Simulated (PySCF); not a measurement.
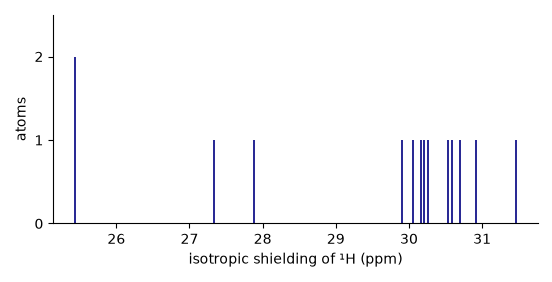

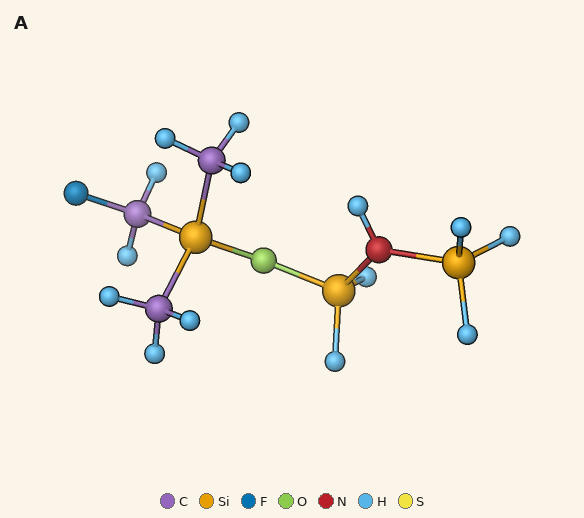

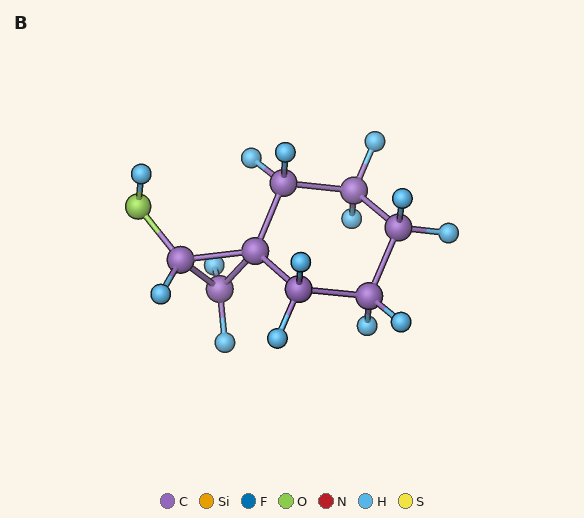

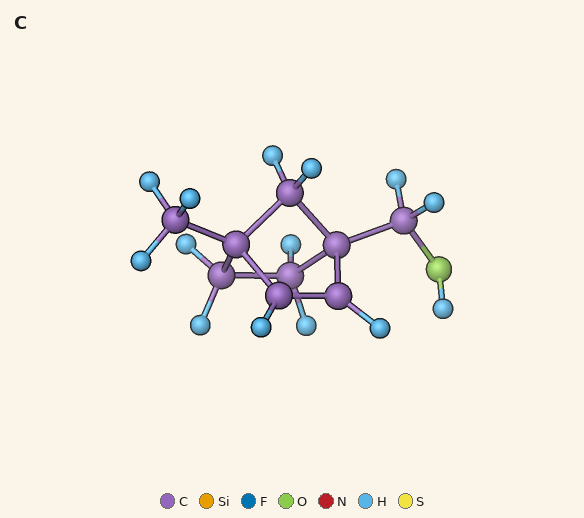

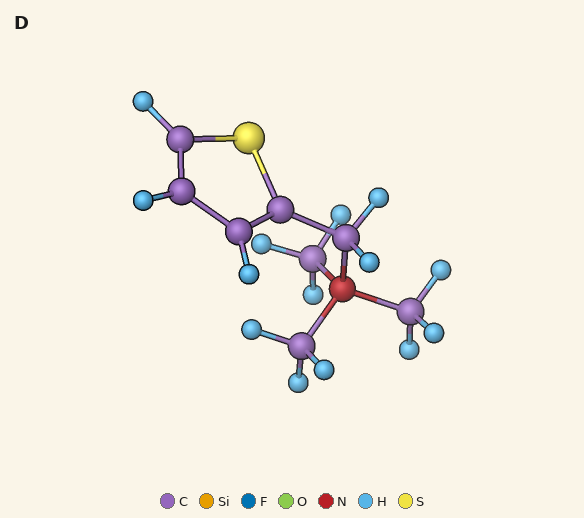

The sticks are computed shieldings of one of the molecules, for one fixed geometry (GFN2-xTB) with near-equal lines merged to their mean. Low shielding means a high chemical shift. Method: GIAO PBE0/pcSseg-1 NMR shielding, non-relativistic, gas phase (PySCF 2.14.0).

Which molecule gives this pattern?

C, `C[C@@]12C=C[C@@](CO)(CC1)C2`. Its 14 H atoms give lines at 25.44 (2 atoms), 27.33, 27.89, 29.91, 30.06, 30.16, 30.20, 30.26, 30.53, 30.58, 30.70, 30.91, 31.46 ppm.

The geometry is semi-empirical. Around Si such bond lengths and angles can be off by a tenth of an ångström or more and by several degrees, and values that hang on the shape move with them.

Cost: 4 timed runs behind this (PBE0/pcSseg-1 NMR shielding; inputs of 23 to 24 atoms) took 46 to 62 s of wall time each, on one thread (processor not recorded).
